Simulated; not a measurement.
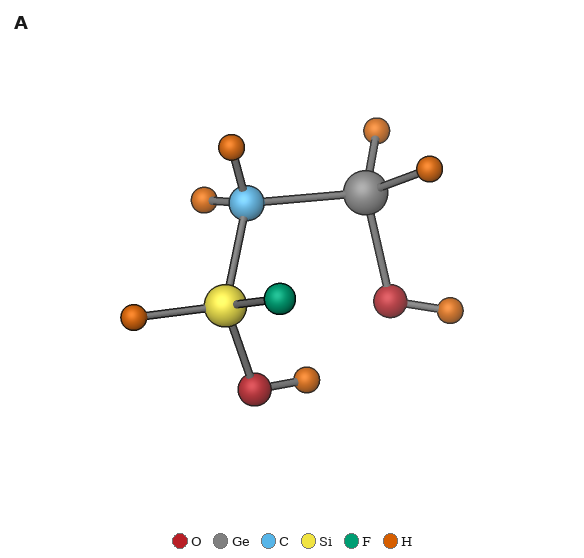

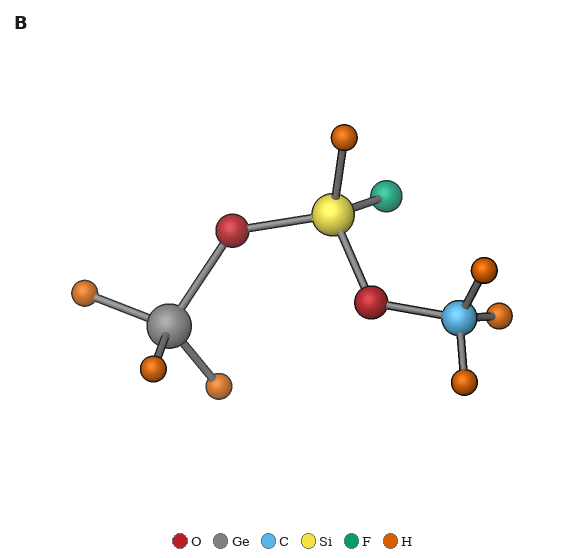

2 stationary structures of one formula. Geometries: PBE0-D4/def2-TZVP. Electronic energies: RHF-CCSD(T) (frozen core)/def2-TZVPP, without zero-point energy. Each is one conformer, not always the lowest.

**Which structure is the most stable?**

B is lowest (a minimum); A lies 13.2 kJ/mol above it. A is `[OH][GeH2][CH2][Si@@H](O)F`, B is `CO[Si@@H](F)[O][GeH3]`.

Give E(B) − E(A) in kJ/mol at these levels too: PBE0-D4/def2-TZVP; r2SCAN-D4/def2-TZVPP; PBE-D4/def2-TZVPP; PBE0-D4/def2-TZVPP; ωB97X-V/def2-TZVPP; B3LYP-D4/def2-TZVPP; RHF-MP2 (frozen core)/def2-QZVPP; B2PLYP (frozen core)/def2-TZVPP.

| level | E(B) − E(A) (kJ/mol) |
| --- | --- |
| PBE0-D4/def2-TZVP | −12.4 |
| r2SCAN-D4/def2-TZVPP | −12.7 |
| PBE-D4/def2-TZVPP | −1.1 |
| PBE0-D4/def2-TZVPP | −6.0 |
| ωB97X-V/def2-TZVPP | −18.5 |
| B3LYP-D4/def2-TZVPP | −22.0 |
| RHF-MP2 (frozen core)/def2-QZVPP | −3.6 |
| B2PLYP (frozen core)/def2-TZVPP | −21.1 |

Time and hardware: 18 timed runs behind this (inputs of 13 atoms) needed 3.3 s to 1.9 min of wall time each (median 6 s), on one NVIDIA H100 GPU, with 2 to 3 threads of AMD EPYC 7R13 (where recorded). Some hosts and some GPUs were shared with other jobs. The program was a development build.
